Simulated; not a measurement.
## Single-point calculation of PtSe2

System: PtSe2 (P-3m1, 3 atoms in the cell).
Method: DFT, LDA, plane waves, PAW, no spin polarisation.

The structure was built on a prototype by a generator. The geometry comes from this level: r2scan-rvv10. It belongs to a series of runs on one base structure; here: drawn settings.

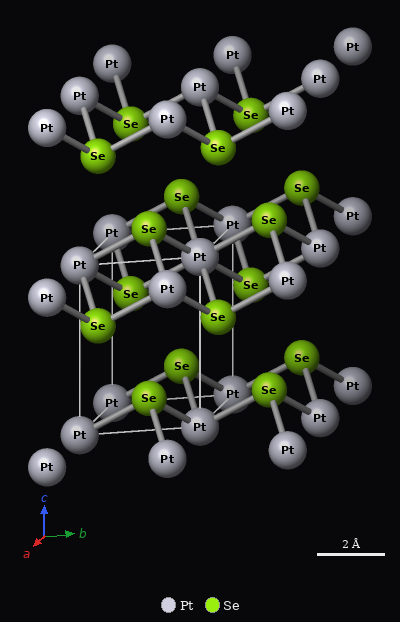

*The structure as given in the input (ball-and-stick view of the cell of the calculation, repeated 2 × 2 × 2, seen slightly off an axis). An atom can appear more than once, as a periodic image.*

Near neighbours in the periodic cell (some may lie outside the picture): Pt has 6 Se at 2.51 Å; Se has 3 Pt at 2.51 Å.

**The input**
```yaml
crystal:
  lattice:
    - [3.7286503718, 0.0, 0.0]
    - [-1.8643251859, 3.2291059439, 0.0]
    - [0.0, 0.0, 5.2771565663]
  atoms:
    - { symbol: Pt, position: [0.0, 0.0, 0.0] }
    - { symbol: Se, position: [0.3333333333, 0.6666666667, 0.2462188986] }
    - { symbol: Se, position: [0.6666666667, 0.3333333333, 0.7537811014] }
kpoints:
  mp_grid: { grid: [6, 6, 4] }
hamiltonian:
  xc: lda
scf:
  occupations: { method: fermi_dirac, width: 0.02 }
output:
  optics:
    e_range: [0.5, 10]
    de: 0.1
    sigma: 0.25
    scissors: 0
    scheme: fermi_dirac
    drude_damping: 0.2
    bands: { spectra_wanted_up_to: 10 }
```

Hardware: 4 threads of Arm Neoverse V2, 24 GiB of memory available, shared host.

Launched with:
```bash
dft run input.yaml --threads 4 --pin off --max-ram 3686MiB --backend cpu --events-out ev --progress --plain --runs-dir out
```

**Log**
```
Engine: dft, aarch64-unknown-linux-gnu
Pseudopotentials: kind: paw
Pseudopotential: Pt, paw, valence charge 18, recommended cutoff 420 eV (normal), Pt.paw
Pseudopotential: Se, paw, valence charge 16, recommended cutoff 420 eV (normal), Se.paw
Functional definition: SPW92
  exchange = slater_x
  correlation = pw_c
Crystal: 3 atoms, lattice volume = 63.538 Å³
Basis set: ecut = 420 eV, 1241 PW (Γ)
Bands: 30, of which v1, the nominal top of the filled ones, is band 25 counted from 1 (24 counted from 0)
Symmetry: 12 space group operations
Space group: P-3m1 (ITA 164), of the structure as read, at distance tolerance 4.0e-5 Å
k-points: 24 of 144
Non-local potential: Pt, projectors of the file, l = 0: 3, l = 1: 2, l = 2: 2, l = 3: 1
Non-local potential: Se, projectors of the file, l = 0: 2, l = 1: 2, l = 2: 3, l = 3: 1
PAW form: soft (Blöchl's): semilocal exchange-correlation on the pseudo side does not see the compensation charge
PAW frozen core: Pt, regenerated for the run's functional, and the local potential with it (the file was generated under x = pbe(κ = 0.804, μ = 0.2195149727645171), c = pbe(β = 0.06672455060314922))
PAW frozen core: Se, regenerated for the run's functional, and the local potential with it (the file was generated under x = pbe(κ = 0.804, μ = 0.2195149727645171), c = pbe(β = 0.06672455060314922))
PAW one-centre angular grid: Pt, 590 points (default); XC on 64 Gauss nodes
PAW one-centre angular grid: Se, 590 points (default); XC on 64 Gauss nodes
Initial density: superposition of atomic densities (neutral atoms: chi_scale 0, normalization atom), corrected by the library's trained network
Initial wavefunctions: pseudopotential atomic-orbital guess
Functional: x = slater, c = lda
SCF iter   1: F=—  HF=-23012.704000 eV  |F-HF|=—  |Δ(HF+E_count)|=         —  Δρ=5.06e-3  dr2=7.65e-3  ethr=1.77e-3  ⟨swp⟩=6.3  Hψ=2842  notcnv=0
preconditioner: auto → LDOS  [insulator: Δε(μ)=0.151 eV  Ē_g=9.936 eV  σ=0.020 eV  W_gap=0.77  n_scr=22 (ndim 8)  ℏωp=21.9 eV  f_vac=0.051  D(μ)=0.57/eV (n_scr^D=2)  ε∞_Penn≈5.8  β→1.0]
SCF iter   2: F=—  HF=-23012.704157 eV  |F-HF|=—  |Δ(HF+E_count)|=   1.57e-4  Δρ=1.77e-3  dr2=2.81e-3  ethr=1.53e-5  ⟨swp⟩=2.0  Hψ=1515  notcnv=0  defer=19
SCF iter   3: F=—  HF=-23012.703328 eV  |F-HF|=—  |Δ(HF+E_count)|=   8.29e-4  Δρ=4.93e-4  dr2=2.08e-4  ethr=5.62e-6  ⟨swp⟩=2.8  Hψ=1378  notcnv=0  defer=19
SCF iter   4: F=—  HF=-23012.703250 eV  |F-HF|=—  |Δ(HF+E_count)|=   7.87e-5  Δρ=8.70e-5  dr2=8.03e-6  ethr=4.16e-7  ⟨swp⟩=2.7  Hψ=1236  notcnv=0  defer=19
SCF iter   5: F=—  HF=-23012.703250 eV  |F-HF|=—  |Δ(HF+E_count)|=   6.86e-7  Δρ=2.43e-5  dr2=3.87e-7  ethr=1.61e-8  ⟨swp⟩=2.0  Hψ=900  notcnv=0  defer=19
SCF iter   6: F=—  HF=-23012.703254 eV  |F-HF|=—  |Δ(HF+E_count)|=   3.52e-6  Δρ=4.48e-6  dr2=7.13e-9  ethr=7.74e-10  ⟨swp⟩=2.1  Hψ=885  notcnv=0  defer=19
SCF iter   7: F=—  HF=-23012.703254 eV  |F-HF|=—  |Δ(HF+E_count)|=   1.25e-9  Δρ=7.64e-7  dr2=2.60e-10  ethr=1.43e-11  ⟨swp⟩=2.5  Hψ=1229  notcnv=0  defer=19
SCF iter   8: F=—  HF=-23012.703254 eV  |F-HF|=—  |Δ(HF+E_count)|=  4.00e-11  Δρ=1.45e-7  dr2=1.26e-11  ethr=1.00e-12  ⟨swp⟩=2.6  Hψ=1186  notcnv=0  defer=19
SCF iter   9: F=-23012.703254 eV  HF=-23012.703254 eV  |F-HF|=0.00e0  |Δ(HF+E_count)|=    0.00e0  Δρ=2.50e-8  dr2=2.44e-13  ethr=1.00e-12  ⟨swp⟩=5.4  Hψ=1997  notcnv=0
SCF 1 converged in 9 iterations: F = -23012.703254 eV  dr2 = 2.44e-13
  greatest PAW one-centre occupation: 1.000 electrons in one spin orbital (limit 2), on the Se atom at site 2 (counted from 0), in its partial waves of l = 2
NSCF: frozen V_eff on 24 k-points
Optics k sum: 0 of 24 k-points
Optics k sum: 2 of 24 k-points
Optics k sum: 3 of 24 k-points
Optics k sum: 4 of 24 k-points
Optics k sum: 5 of 24 k-points
Optics k sum: 6 of 24 k-points
Optics k sum: 8 of 24 k-points
Optics k sum: 9 of 24 k-points
Optics k sum: 10 of 24 k-points
Optics k sum: 11 of 24 k-points
Optics k sum: 12 of 24 k-points
Optics k sum: 14 of 24 k-points
Optics k sum: 15 of 24 k-points
Optics k sum: 16 of 24 k-points
Optics k sum: 17 of 24 k-points
Optics k sum: 18 of 24 k-points
Optics k sum: 20 of 24 k-points
Optics k sum: 21 of 24 k-points
Optics k sum: 22 of 24 k-points
Optics k sum: 23 of 24 k-points
Optics k sum: 24 of 24 k-points
Optics k sum: 0 of 24 k-points
Optics k sum: 2 of 24 k-points
Optics k sum: 3 of 24 k-points
Optics k sum: 4 of 24 k-points
Optics k sum: 5 of 24 k-points
Optics k sum: 6 of 24 k-points
Optics k sum: 8 of 24 k-points
Optics k sum: 9 of 24 k-points
Optics k sum: 10 of 24 k-points
Optics k sum: 11 of 24 k-points
Optics k sum: 12 of 24 k-points
Optics k sum: 14 of 24 k-points
Optics k sum: 15 of 24 k-points
Optics k sum: 16 of 24 k-points
Optics k sum: 17 of 24 k-points
Optics k sum: 18 of 24 k-points
Optics k sum: 20 of 24 k-points
Optics k sum: 21 of 24 k-points
Optics k sum: 22 of 24 k-points
Optics k sum: 23 of 24 k-points
Optics k sum: 24 of 24 k-points
Optics k sum: 0 of 24 k-points
Optics k sum: 2 of 24 k-points
Optics k sum: 3 of 24 k-points
Optics k sum: 4 of 24 k-points
Optics k sum: 5 of 24 k-points
Optics k sum: 6 of 24 k-points
Optics k sum: 8 of 24 k-points
Optics k sum: 9 of 24 k-points
Optics k sum: 10 of 24 k-points
Optics k sum: 11 of 24 k-points
Optics k sum: 12 of 24 k-points
Optics k sum: 14 of 24 k-points
Optics k sum: 15 of 24 k-points
Optics k sum: 16 of 24 k-points
Optics k sum: 17 of 24 k-points
Optics k sum: 18 of 24 k-points
Optics k sum: 20 of 24 k-points
Optics k sum: 21 of 24 k-points
Optics k sum: 22 of 24 k-points
Optics k sum: 23 of 24 k-points
Optics k sum: 24 of 24 k-points
Optics k sum: 0 of 24 k-points
Optics k sum: 2 of 24 k-points
Optics k sum: 3 of 24 k-points
Optics k sum: 4 of 24 k-points
Optics k sum: 5 of 24 k-points
Optics k sum: 6 of 24 k-points
Optics k sum: 8 of 24 k-points
Optics k sum: 9 of 24 k-points
Optics k sum: 10 of 24 k-points
Optics k sum: 11 of 24 k-points
Optics k sum: 12 of 24 k-points
Optics k sum: 14 of 24 k-points
Optics k sum: 15 of 24 k-points
Optics k sum: 16 of 24 k-points
Optics k sum: 17 of 24 k-points
Optics k sum: 18 of 24 k-points
Optics k sum: 20 of 24 k-points
Optics k sum: 21 of 24 k-points
Optics k sum: 22 of 24 k-points
Optics k sum: 23 of 24 k-points
Optics k sum: 24 of 24 k-points
output.optics: what the bands over the 46 summed would add to eps1, eps2 and the energy-loss function is held between a lower and an upper bound (6 Lanczos steps). eps1, eps2 and their loss function (loss_summed_bands) are given on every row as the summed bands alone make them. Along an axis, on a row where the two bounds hold the loss function to about 1 % of the greater of itself and 0.5 % of |1/eps|, its cell (loss_completed) is given, with the completed eps1 and eps2 that it is formed of (a cell that is left empty reads nan in the table and null in the record). The two bounds hold it so along every axis on all 96 rows up to 10.000 eV. The run works to bound the rows up to 10.000 eV and no higher ones: a peak of the loss function over that energy may be left empty with no warning. To have the run work for it, set output.optics.bands.spectra_wanted_up_to to a higher energy. perfect_screening_sum, loss_f_sum_n_eff and, beside carriers, perfect_screening_limit are those of loss_summed_bands: over the bounded function the two sums would run over rows that are not all bounded, and lack what the bands left out lay past the top of the energy grid. Bounded is said of the bands left out alone, which are those that the basis at basis.ecutwfc holds: it says nothing of that cutoff, of the k-point mesh, of what the sum inside its cells errs by (eps2_relative_error), of the factors of all_electron_strengths, nor of how far the SCF is converged. The bands left out are taken at the k-points, and what their mean over the points' cells stands off that by is in neither bound: the run's estimate of it, which the test of a row counts in, is 0.03 % of |eps| at the most among the values given; where the mean stood off by over 0.5 % the points' spread read 0.1 to 3 times that
SCF converged after 9 iterations
Free energy (F): -23012.703254 eV
Harris-Foulkes:  -23012.703254 eV  (|F-HF|=0.00e0)
Internal energy: -23012.702478 eV  (E = F + TS)
E sigma→0 (E₀):  -23012.702866 eV
Entropy (-TS):   -0.000776 eV (-0.259 meV/atom)
Fermi energy:    12.118319 eV
--- Per-component energies (eV) ---
  E_band       = -1014.156736
  E_kinetic    = 875.489054
  E_local      = -7067.704351  (includes V_loc(G=0)·N_el)
  E_nonlocal   = -969.918060
  E_hartree    = 3259.396666
  E_xc         = -467.541452
  E_vxc        = -499.704128  (∫ρ·V_xc dr)
  E_paw        = -12833.096315  (= ΣΔE_a)
  E_vpaw       = 128.888405  (= ΣTr[D̂ρ^β])
  E_aug_tail   = -0.000997  (compensation charges beyond the density's cutoff)
  E_ewald      = -5814.225617
  E_core_change = 4.898594  (= ΣΔE_core)
  E_smearing   = -0.000776  (= −TS)
  E_closure    = -0.000000  (closes the sum)
  Σ components = -23012.703254   (vs F -23012.703254, Δ=0.00e0)
--- Band table (eV; the first three rows and the last of 24) ---
  k-point 0: bands = ["-87.4081", "-41.5414", "-41.5414", "-41.4752", "-36.4638", "-36.4638", "-36.4618", "-36.4618", "-36.4482", "-36.4482", "-36.4445", "-36.4445", "-36.4396", "-36.4391", "-3.2984", "-0.8320", "5.1861", "5.9209", "5.9209", "8.2724", "8.2724", "9.5835", "11.1588", "11.1588", "12.3487", "13.6741", "13.6741", "15.9010", "15.9485", "19.5073"]
  k-point 1: bands = ["-87.4081", "-41.5414", "-41.5414", "-41.4752", "-36.4637", "-36.4637", "-36.4618", "-36.4618", "-36.4479", "-36.4479", "-36.4448", "-36.4448", "-36.4395", "-36.4391", "-3.1152", "-1.2252", "5.8425", "5.9393", "5.9393", "8.2622", "8.2622", "9.5191", "10.9796", "10.9796", "11.2277", "13.9981", "13.9981", "16.2747", "17.1090", "19.3306"]
  k-point 2: bands = ["-87.4081", "-41.5414", "-41.5414", "-41.4752", "-36.4636", "-36.4636", "-36.4618", "-36.4618", "-36.4475", "-36.4475", "-36.4453", "-36.4453", "-36.4395", "-36.4391", "-2.8433", "-1.6822", "5.9580", "5.9580", "6.6935", "8.2528", "8.2528", "9.2347", "10.3545", "10.8226", "10.8226", "14.3257", "14.3257", "16.8276", "18.1035", "19.0904"]
  k-point 23: bands = ["-87.4078", "-41.5484", "-41.5484", "-41.4745", "-36.4632", "-36.4628", "-36.4628", "-36.4617", "-36.4475", "-36.4462", "-36.4462", "-36.4459", "-36.4389", "-36.4389", "-1.4015", "-1.4015", "5.9452", "5.9452", "5.9628", "7.6950", "7.6950", "8.1668", "8.6157", "9.7767", "9.7767", "13.9091", "13.9091", "18.3945", "19.0856", "19.0856"]
```

**File optics_head.txt**
```
# E[eV]	eps2_interband_xx	eps2_interband_yy	eps2_interband_zz	eps2_interband_xy	eps2_interband_xz	eps2_interband_yz	eps1_interband_xx	eps1_interband_yy	eps1_interband_zz	eps1_interband_xy	eps1_interband_xz	eps1_interband_yz	eps2_xx	eps2_yy	eps2_zz	eps2_xy	eps2_xz	eps2_yz	eps1_xx	eps1_yy	eps1_zz	eps1
# format = dft-optics/6
# intraband_term = drude
# n_periodic_directions = 3
# eps1_interband_at_0(xx yy zz xy xz yz) = 38.310050 38.310050 32.146370 -0.000000 0.000000 0.000000
# eps1_interband_at_0_completed(xx yy zz) = 38.439692 38.439692 32.282990
# k_sum = mesh_cells
# eps2_relative_error = 0.0006
# drude_weight_relative_error = 0.0377
# eps1_interband_at_0_relative_error = 0.0067
# f_sum_interband_n_eff(xx yy zz) = 22.036053 22.036053 21.795220
# f_sum_interband_n_eff_momentum_only(xx yy zz) = 18.483071 18.483071 18.230282
# fermi_ev = 12.126508
# fermi_mp_grid = 6 6 4
# fermi_mp_shift = 0 0 0
# occupation_method = fermi_dirac
# smearing_width_ev = 2e-2
# drude_damping_ev = 2e-1
# drude_plasma_energy_squared_ev2(xx yy zz xy xz yz) = 2.329010 2.329010 3.091788 0.000000 0.000000 0.000000
# drude_plasma_energy_ev(xx yy zz) = 1.526109 1.526109 1.758348
# f_sum_intraband_n_eff(xx yy zz) = 0.107322 0.107322 0.142472
# unresolved_interband_energy_squared_ev2(xx yy zz xy xz yz) = 0.000000 0.000000 0.000000 0.000000 0.000000 0.000000
# f_sum_unresolved_interband_n_eff(xx yy zz) = 0.000000 0.000000 0.000000
# f_sum_n_eff(xx yy zz) = 22.143375 22.143375 21.937692 of n_electrons = 50.000000
# loss_f_sum_n_eff(xx yy zz) = 22.144422 22.144422 21.938560
# perfect_screening_sum(xx yy zz) = 1.000000 1.000000 1.000000
# perfect_screening_sum_on_rows(xx yy zz) = 1.000241 1.000241 0.999935
# perfect_screening_limit(xx yy zz) = 1.000000 1.000000 1.000000
# the maxima of the summed bands' own loss function (the loss_summed_bands columns) are measured between the rows too: peak_sampling_summed_bands says what part of their heights the rows count for, and missed_extrema_summed_bands lists those of which they count for under four fifths, the half width
# peak_sampling_summed_bands_xx(least_part_sampled least_sampled_at_ev n_extrema n_missed) = 9.994221e-1 4.576832684354895 2 0
# peak_sampling_summed_bands_yy(least_part_sampled least_sampled_at_ev n_extrema n_missed) = 9.994221e-1 4.576832684354905 2 0
# peak_sampling_summed_bands_zz(least_part_sampled least_sampled_at_ev n_extrema n_missed) = 9.983081e-1 3.925898343798773 2 0
# peak_sampling_completed and missed_extrema_completed say the same of the loss function that is bounded in the bands left out (the loss_completed columns), of its maxima between two points that are bounded alone
# peak_sampling_completed_xx(least_part_sampled least_sampled_at_ev n_extrema n_missed) = 9.983468e-1 4.5613414897723725 2 0
# peak_sampling_completed_yy(least_part_sampled least_sampled_at_ev n_extrema n_missed) = 9.983468e-1 4.5613414897723725 2 0
# peak_sampling_completed_zz(least_part_sampled least_sampled_at_ev n_extrema n_missed) = 9.987426e-1 8.439273503895441 2 0
# n_bands = 46
# n_bands_set_by = photon_energy
# the loss_summed_bands columns' heights are not shown to be converged in n_bands (drawn for output.optics.bands)
# valid_up_to_ev = 18.199940
# evaluated_top_ev = 128.900000
# all_electron_strengths = true
# band_completion = completed
# the eps1, eps2 and loss_summed_bands columns, and eps_inf_summed_bands or eps1_interband_at_0, are the summed bands' own on every row. eps_inf is eps_inf_completed where that is given along all three axes. loss_summed_bands is the loss function of that eps1 and eps2 (beside carriers the total's).
# response = whole
# tolerance = 0.01
# method = lanczos_chains
# lanczos_steps = 6
# chains_run = together
# ended_by = wanted_rows_settled
# boundable_up_to_ev = 18.949940
# wanted_up_to_ev = 10.000000
# the run works to bound the rows up to wanted_up_to_ev and no higher ones, so that a peak of the completed columns over that energy may read nan with no warning: a higher spectra_wanted_up_to under output.optics.bands (a deck at auto types it in the place of auto) has the run work for it too
# change_inside_cells = 0.0003 (estimated)
# the bands left out are taken at the k-points, and what their mean over the points' cells stands off that by is in neither bound: this much, as a part of |eps| at the most among the values given, which the test of a row counts in (under method = linear_solves it holds an estimate of how far a sum a
# bound_at_0(xx yy zz) = bounded bounded bounded
# rows_by_bound_xx(bounded bounds_too_wide limited_by_band_error limited_by_mesh_spread above_boundable_range not_finite) = 96 0 0 0 0 0
# rows_by_bound_yy(bounded bounds_too_wide limited_by_band_error limited_by_mesh_spread above_boundable_range not_finite) = 96 0 0 0 0 0
# rows_by_bound_zz(bounded bounds_too_wide limited_by_band_error limited_by_mesh_spread above_boundable_range not_finite) = 96 0 0 0 0 0
# bounded_ranges_ev_xx = 0.500000-10.000000
# bounded_ranges_ev_yy = 0.500000-10.000000
# bounded_ranges_ev_zz = 0.500000-10.000000
```

**Summary**

```json
{"quantity": "outcome", "value": "converged"}
{"quantity": "space group (tolerance 0.01 Å)", "value": "P-3m1 (164)"}
{"quantity": "electrons treated", "value": "50"}
{"quantity": "free energy", "value": "−23012.7033 eV"}
{"quantity": "Fermi energy", "value": "12.118 eV"}
{"quantity": "band gap", "value": "none (metallic)"}
{"quantity": "wall time", "value": "83 s (CPU time 5.3 min)"}
{"quantity": "peak memory", "value": "0.79 GiB"}
```

**Remarks**

Settings chosen away from the usual ones: drawn settings. The program warns: the optical spectrum is taken on partly filled bands. Spin–orbit coupling is left out, which matters for Pt.
